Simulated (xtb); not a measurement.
# CH6FNSi2 (SMILES FC1([SiH3])N[SiH2]1): GFN2-xTB

Wanted: a structure relaxation of CH6FNSi2. 

The calculation is run with xtb 6.7.1.

### 1 The molecule

The species is CH6FNSi2 (11 atoms), meant as a singlet with charge 0. SMILES: `FC1([SiH3])N[SiH2]1`. All atoms were displaced at random from a relaxed shape. The run starts from this shape.

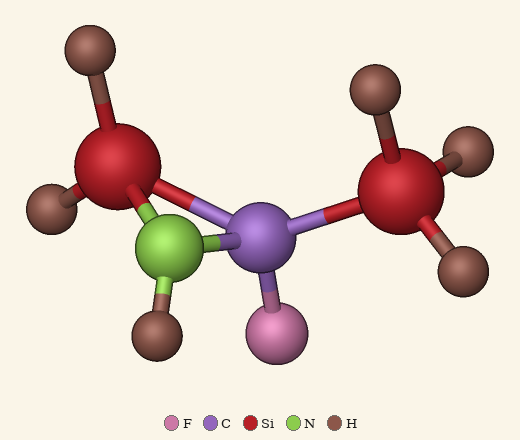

The structure, seen from a chosen angle (fluorine pink, carbon purple, silicon red, nitrogen green, hydrogen brown).

### 2 A structure relaxation at GFN2-xTB

The input, xtb.inp:

```
$chrg 0
$spin 0
$opt
   hessian=lindh-d2
$end
```

The input, input.xyz:

```xyz
11

F     -1.48440000    -0.98725000     0.38410000
C     -0.37046000    -0.29443000     0.01454000
Si     0.94722000    -0.52900000     1.31646000
N     -0.62354000     1.10915000    -0.32606000
Si    -0.37818000     0.27140000    -1.78142000
H      0.59346000    -0.29293000     2.59488000
H      2.12531000     0.36815000     0.90225000
H      1.33987000    -1.95628000     1.20500000
H     -1.47461000     1.55253000     0.21087000
H     -1.40324000    -0.20222000    -2.56397000
H      0.84526000     0.87584000    -2.43659000
```

Started as:

```console
xtb input.xyz -o tight -I xtb.inp > xtb.out
```

Output:

```text
* xtb version 6.7.1
   ID    Z sym.   atoms
    1    9 F      1
    2    6 C      2
    3   14 Si     3, 5
    4    7 N      4
    5    1 H      6-11

           -------------------------------------------------
          |                Calculation Setup                |
           -------------------------------------------------

          program call               : xtb input.xyz -o tight -I xtb.inp
          coordinate file            : input.xyz
          omp threads                :                     1

           -------------------------------------------------
          |                 G F N 2 - x T B                 |
           -------------------------------------------------

      * Hamiltonian:
        H0-scaling (s, p, d)           1.850000    2.230000    2.230000
        zeta-weighting                 0.500000
      * Dispersion:
        s8                             2.700000
        a1                             0.520000
        a2                             5.000000
        s9                             5.000000
      * Repulsion:
        kExp                           1.500000    1.000000
        rExp                           1.000000
      * Coulomb:
        alpha                          2.000000
        third order                    shell-resolved
        anisotropic                    true
        a3                             3.000000
        a5                             4.000000
        cn-shift                       1.200000
        cn-exp                         4.000000
        max-rad                        5.000000

          ...................................................
          :                      SETUP                      :
          :.................................................:
          :  # basis functions                  38          :
          :  # atomic orbitals                  36          :
          :  # shells                           18          :
          :  # electrons                        30          :
          :  max. iterations                   250          :
          :  Hamiltonian                  GFN2-xTB          :
          :  restarted?                      false          :
          :  GBSA solvation                  false          :
          :  PC potential                    false          :
          :  electronic temp.          300.0000000     K    :
          :  accuracy                    1.0000000          :
          :  -> integral cutoff          0.2500000E+02      :
          :  -> integral neglect         0.1000000E-07      :
          :  -> SCF convergence          0.1000000E-05 Eh   :
          :  -> wf. convergence          0.1000000E-03 e    :
          :  Broyden damping             0.4000000          :
          :  net charge                          0          :
          :  unpaired electrons                  0          :
          ...................................................

 iter      E             dE          RMSdq      gap      omega  full diag
   1    -16.2993936 -0.162994E+02  0.659E+00    3.85       0.0  T
   2    -16.3803852 -0.809917E-01  0.308E+00    3.24       1.0  T
   3    -16.3711262  0.925902E-02  0.321E+00    3.85       1.0  T
[... 9 lines of this table left out ...]
  13    -16.3923495 -0.130238E-08  0.254E-04    3.54     118.5  T

   *** convergence criteria satisfied after 13 iterations ***

         #    Occupation            Energy/Eh            Energy/eV
      -------------------------------------------------------------
         1        2.0000           -0.7993567             -21.7516
       ...           ...                  ...                  ...
         9        2.0000           -0.4579486             -12.4614
        10        2.0000           -0.4443111             -12.0903
        11        2.0000           -0.4348675             -11.8333
[... 8 lines of this table left out ...]
        20                         -0.1581359              -4.3031
       ...                                ...                  ...
        36                          1.0248916              27.8887
      -------------------------------------------------------------
                  HL-Gap            0.1299298 Eh            3.5356 eV
             Fermi-level           -0.2869642 Eh           -7.8087 eV

 SCC (total)                   0 d,  0 h,  0 min,  0.022 sec
 SCC setup                      ...        0 min,  0.000 sec (  1.171%)
 Dispersion                     ...        0 min,  0.000 sec (  0.652%)
 classical contributions        ...        0 min,  0.000 sec (  0.183%)
 integral evaluation            ...        0 min,  0.003 sec ( 15.712%)
 iterations                     ...        0 min,  0.011 sec ( 49.370%)
 molecular gradient             ...        0 min,  0.007 sec ( 31.638%)
 printout                       ...        0 min,  0.000 sec (  1.086%)

[... 3 lines left out ...]
         :: total energy             -16.254869341477 Eh    ::
[... 39 lines left out ...]
          :   energy convergence         0.1000000E-05 Eh   :
          :   grad. convergence          0.8000000E-03 Eh/α :
[... 26 lines left out ...]
 * total energy  :   -16.2548693 Eh     change       -0.2298179E-09 Eh
[... 16 lines left out ...]
 * total energy  :   -16.2737480 Eh     change       -0.1887869E-01 Eh
[... 16 lines left out ...]
 * total energy  :   -16.2757488 Eh     change       -0.2000785E-02 Eh
[... 16 lines left out ...]
 * total energy  :   -16.2758907 Eh     change       -0.1419290E-03 Eh
[... 18 lines left out ...]
 * total energy  :   -16.2759232 Eh     change       -0.3242357E-04 Eh
[... 18 lines left out ...]
 * total energy  :   -16.2759342 Eh     change       -0.1100156E-04 Eh
[... 17 lines left out ...]
 * total energy  :   -16.2759385 Eh     change       -0.4368634E-05 Eh
[... 17 lines left out ...]
 * total energy  :   -16.2759409 Eh     change       -0.2349198E-05 Eh
[... 17 lines left out ...]
 * total energy  :   -16.2759434 Eh     change       -0.2544525E-05 Eh
[... 17 lines left out ...]
 * total energy  :   -16.2759454 Eh     change       -0.1926298E-05 Eh
[... 17 lines left out ...]
 * total energy  :   -16.2759469 Eh     change       -0.1531419E-05 Eh
[... 16 lines left out ...]
 * total energy  :   -16.2759483 Eh     change       -0.1382484E-05 Eh
[... 16 lines left out ...]
 * total energy  :   -16.2759495 Eh     change       -0.1245275E-05 Eh
[... 16 lines left out ...]
 * total energy  :   -16.2759506 Eh     change       -0.1094458E-05 Eh
[... 15 lines left out ...]
 * total energy  :   -16.2759516 Eh     change       -0.9514977E-06 Eh
[... 4 lines left out ...]
   *** GEOMETRY OPTIMIZATION CONVERGED AFTER 15 ITERATIONS ***
[... 2 lines left out ...]
 total energy gain   :        -0.0210822 Eh      -13.2293 kcal/mol
[... 15 lines left out ...]
 final structure:
[... 41 lines left out ...]
          |                Final Singlepoint                |
[... 18 lines left out ...]
          :  -> SCF convergence          0.1000000E-05 Eh   :
          :  -> wf. convergence          0.1000000E-03 e    :
[... 10 lines left out ...]
   *** convergence criteria satisfied after 3 iterations ***
[... 16 lines left out ...]
 SCC (total)                   0 d,  0 h,  0 min,  0.013 sec
 SCC setup                      ...        0 min,  0.000 sec (  1.000%)
 Dispersion                     ...        0 min,  0.000 sec (  0.500%)
 classical contributions        ...        0 min,  0.000 sec (  0.204%)
 integral evaluation            ...        0 min,  0.003 sec ( 22.928%)
 iterations                     ...        0 min,  0.003 sec ( 24.780%)
 molecular gradient             ...        0 min,  0.006 sec ( 48.777%)
 printout                       ...        0 min,  0.000 sec (  1.453%)

         :::::::::::::::::::::::::::::::::::::::::::::::::::::
         ::                     SUMMARY                     ::
         :::::::::::::::::::::::::::::::::::::::::::::::::::::
         :: total energy             -16.275951566573 Eh    ::
         :: gradient norm              0.000108455659 Eh/a0 ::
         :: HOMO-LUMO gap              3.471017719328 eV    ::
         ::.................................................::
         :: SCC energy               -16.401257851843 Eh    ::
         :: -> isotropic ES            0.049746053631 Eh    ::
         :: -> anisotropic ES          0.001649272941 Eh    ::
         :: -> anisotropic XC          0.002156396097 Eh    ::
         :: -> dispersion             -0.007293533280 Eh    ::
         :: repulsion energy           0.125306285270 Eh    ::
         :: add. restraining           0.000000000000 Eh    ::
         :: total charge               0.000000000000 e     ::
         :::::::::::::::::::::::::::::::::::::::::::::::::::::

           -------------------------------------------------
          |                Property Printout                |
           -------------------------------------------------

    * Orbital Energies and Occupations

         #    Occupation            Energy/Eh            Energy/eV
      -------------------------------------------------------------
         1        2.0000           -0.7839530             -21.3324
       ...           ...                  ...                  ...
         3        2.0000           -0.7176736             -19.5289
         4        2.0000           -0.5839008             -15.8887
         5        2.0000           -0.5519178             -15.0184
[... 20 lines of this table left out ...]
        26                          0.0796761               2.1681
       ...                                ...                  ...
        36                          0.7625923              20.7512
      -------------------------------------------------------------
                  HL-Gap            0.1275576 Eh            3.4710 eV
             Fermi-level           -0.2844853 Eh           -7.7412 eV

     #   Z          covCN         q      C6AA      α(0)
     1   9 F        0.794    -0.303    12.351     4.151
     2   6 C        3.438     0.012    23.074     7.300
     3  14 Si       3.647     0.441    99.007    19.079
[... 7 lines of this table left out ...]
    11   1 H        0.922    -0.071     4.639     3.368

 Mol. C6AA /au·bohr⁶  :       2060.721031
 Mol. C8AA /au·bohr⁸  :      75180.133951
 Mol. α(0) /au        :         76.992817

Wiberg/Mayer (AO) data.
largest (>0.10) Wiberg bond orders for each atom

 ---------------------------------------------------------------------------
     #   Z sym  total        # sym  WBO       # sym  WBO       # sym  WBO
 ---------------------------------------------------------------------------
     1   9 F    0.994 --     2 C    0.907
     2   6 C    3.747 --     4 N    1.024     1 F    0.907     3 Si   0.868
                             5 Si   0.806
     3  14 Si   3.639 --     6 H    0.898     8 H    0.897     7 H    0.897
                             2 C    0.868
     4   7 N    3.214 --     5 Si   1.112     2 C    1.024     9 H    0.952
     5  14 Si   3.746 --     4 N    1.112    10 H    0.869    11 H    0.865
                             2 C    0.806
     6   1 H    0.994 --     3 Si   0.898
     7   1 H    0.991 --     3 Si   0.897
     8   1 H    0.991 --     3 Si   0.897
     9   1 H    0.979 --     4 N    0.952
    10   1 H    0.997 --     5 Si   0.869
    11   1 H    0.995 --     5 Si   0.865
 ---------------------------------------------------------------------------

Topologies differ in total number of bonds
Writing topology from bond orders to xtbtopo.mol

molecular dipole:
                 x           y           z       tot (Debye)
 q only:        0.743       0.319      -0.595
   full:        0.298       0.408      -0.659       2.110
molecular quadrupole (traceless):
                xx          xy          yy          xz          yz          zz
 q only:       -2.630      -3.753      -2.084       2.254       0.121       4.714
  q+dip:       -2.006      -3.981      -3.343       1.446       1.459       5.348
   full:       -2.063      -4.709      -3.447       1.678       0.413       5.510

           -------------------------------------------------
          |                Geometry Summary                 |
           -------------------------------------------------

      molecular mass/u    :      107.2344842
   center of mass at/Å    :       -0.2013278      -0.1208051      -0.1031896
  moments of inertia/u·Å² :        0.1010632E+03   0.2346941E+03   0.2783867E+03
rotational constants/cm⁻¹ :        0.1668028E+00   0.7182811E-01   0.6055474E-01

 * 10 selected distances

     #   Z          #   Z                                           value/Å
     2   6 C        3  14 Si                                      1.9000969 (max)
     2   6 C        4   7 N                                       1.4559109
     2   6 C        5  14 Si                                      1.8945264
     4   7 N        5  14 Si                                      1.7216792
     3  14 Si       6   1 H                                       1.4638503
     3  14 Si       7   1 H                                       1.4609802
     3  14 Si       8   1 H                                       1.4630014
     4   7 N        9   1 H                                       1.0074019 (min)
     5  14 Si      10   1 H                                       1.4507979
     5  14 Si      11   1 H                                       1.4465369

 * 5 distinct bonds (by element types)

   Z      Z             #   av. dist./Å        max./Å        min./Å
   1 H    7 N           1     1.0074019     1.0074019     1.0074019
   6 C    7 N           1     1.4559109     1.4559109     1.4559109
   1 H   14 Si          5     1.4570333     1.4638503     1.4465369
   6 C   14 Si          2     1.8973116     1.9000969     1.8945264
   7 N   14 Si          1     1.7216792     1.7216792     1.7216792

optimized geometry written to: xtbopt.xyz

           -------------------------------------------------
          | TOTAL ENERGY              -16.275951566573 Eh   |
          | GRADIENT NORM               0.000108455659 Eh/α |
          | HOMO-LUMO GAP               3.471017719328 eV   |
           -------------------------------------------------

------------------------------------------------------------------------
------------------------------------------------------------------------
 total:
 * wall-time:     0 d,  0 h,  0 min,  0.307 sec
 *  cpu-time:     0 d,  0 h,  0 min,  0.301 sec
 * ratio c/w:     0.982 speedup
 SCF:
 * wall-time:     0 d,  0 h,  0 min,  0.022 sec
 *  cpu-time:     0 d,  0 h,  0 min,  0.022 sec
 * ratio c/w:     0.977 speedup
 ANC optimizer:
 * wall-time:     0 d,  0 h,  0 min,  0.257 sec
 *  cpu-time:     0 d,  0 h,  0 min,  0.252 sec
 * ratio c/w:     0.982 speedup
```

Standard error:

```text
normal termination of xtb
```

Wall time 0.38 s (1 thread of AMD EPYC (Zen 3), shared host).

The path in brief:

```csv
step,energy from the first frame kept (eV)
0,0.0000
1,-0.5137
2,-0.5682
3,-0.5720
4,-0.5729
5,-0.5732
6,-0.5733
7,-0.5734
8,-0.5735
9,-0.5735
10,-0.5735
11,-0.5736
12,-0.5736
13,-0.5737
14,-0.5737
```

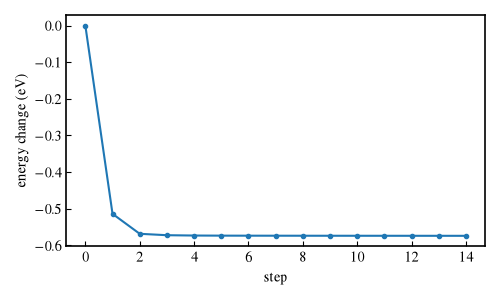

Energy along the run.

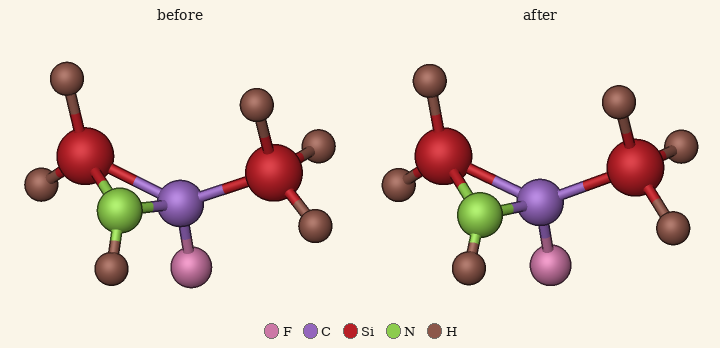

Before and after, at one scale.

After the run. Bond lengths: F1–C2 1.406 Å, C2–Si3 1.900 Å, C2–N4 1.456 Å, C2–Si5 1.895 Å, N4–Si5 1.722 Å, Si3–H6 1.464 Å, Si3–H7 1.461 Å, Si3–H8 1.463 Å, N4–H9 1.007 Å, Si5–H10 1.451 Å, Si5–H11 1.447 Å. Some angles: F1–C2–Si3 110.3°, F1–C2–N4 112.6°, F1–C2–Si5 112.1°, Si3–C2–N4 116.9°, Si3–C2–Si5 134.0°, N4–C2–Si5 60.2°, C2–N4–Si5 72.7°, C2–Si5–N4 47.2°, C2–Si3–H6 110.2°, C2–Si3–H7 106.4°.

### 3 Outcome

At GFN2-xTB:

| quantity | value |
| --- | --- |
| total energy at the end | -16.27595 Eh |
| dipole moment | 2.11 D |
| HOMO energy | -9.48 eV |
| LUMO energy | -6.01 eV |
| HOMO–LUMO gap | 3.47 eV |
| dispersion energy | -19.15 kJ/mol |
| mean polarisability (D4 model) | 77.0 bohr³ |

**Reading.** At the final geometry: Bond lengths: F1–C2 1.406 Å, C2–Si3 1.900 Å, C2–N4 1.456 Å, C2–Si5 1.895 Å, N4–Si5 1.722 Å, Si3–H6 1.464 Å, Si3–H7 1.461 Å, Si3–H8 1.463 Å, N4–H9 1.007 Å, Si5–H10 1.451 Å, Si5–H11 1.447 Å. Some angles: F1–C2–Si3 110.3°, F1–C2–N4 112.6°, F1–C2–Si5 112.1°, Si3–C2–N4 116.9°, Si3–C2–Si5 134.0°, N4–C2–Si5 60.2°, C2–N4–Si5 72.7°, C2–Si5–N4 47.2°, C2–Si3–H6 110.2°, C2–Si3–H7 106.4°. The optimisation took 15 steps and changed the energy by -0.574 eV.
